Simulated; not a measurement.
# Where the states of glassy 83P₂O₅-8BaO-8K₂O (mol %) lie

Glassy 83P₂O₅-8BaO-8K₂O (mol %). The cell has 75 atoms. It was melted and quenched with a classical force field, then relaxed with the functional used here. A PBE calculation by the program (a plane-wave cutoff of 420 eV and the Γ point alone). The curves show what each element contributes.

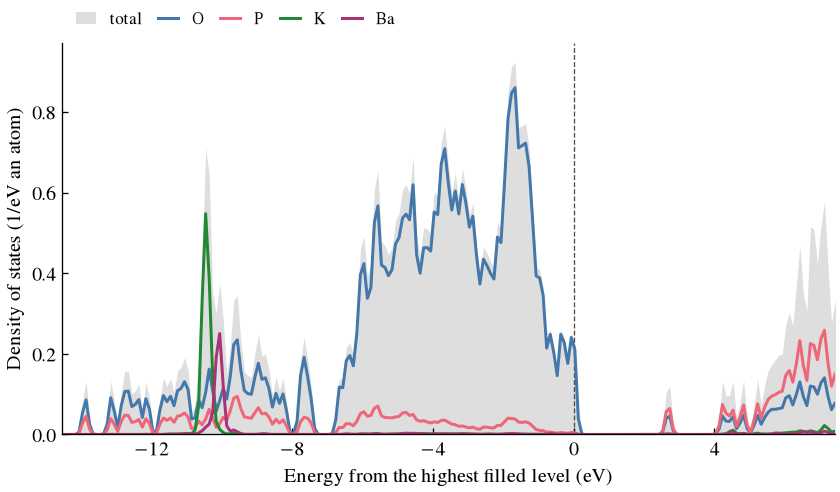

The gap between the highest filled and the lowest empty level is 2.7 eV. Only the Γ point was run; other k-points may narrow this a little. The uppermost 1.5 eV of filled states are almost all O p. The coloured curves come from projections on atomic orbitals, which miss part of the empty states. The lone peak at 2.7 eV is a single level: the Γ point catches only the bottom of that band, and more k-points would fill the empty stretch above it. PBE as a rule gives too small a gap. Another cell of the same composition would give somewhat different levels, above all at the edges of the gap, where single levels can stand apart from the rest.

The run (SCF and DOS, PBE, K2BaP20O52, 75 atoms, k-mesh 1×1×1, cutoff 420 eV) took 11 s on 4 threads of Intel Xeon Platinum 8488C (Sapphire Rapids), shared host.
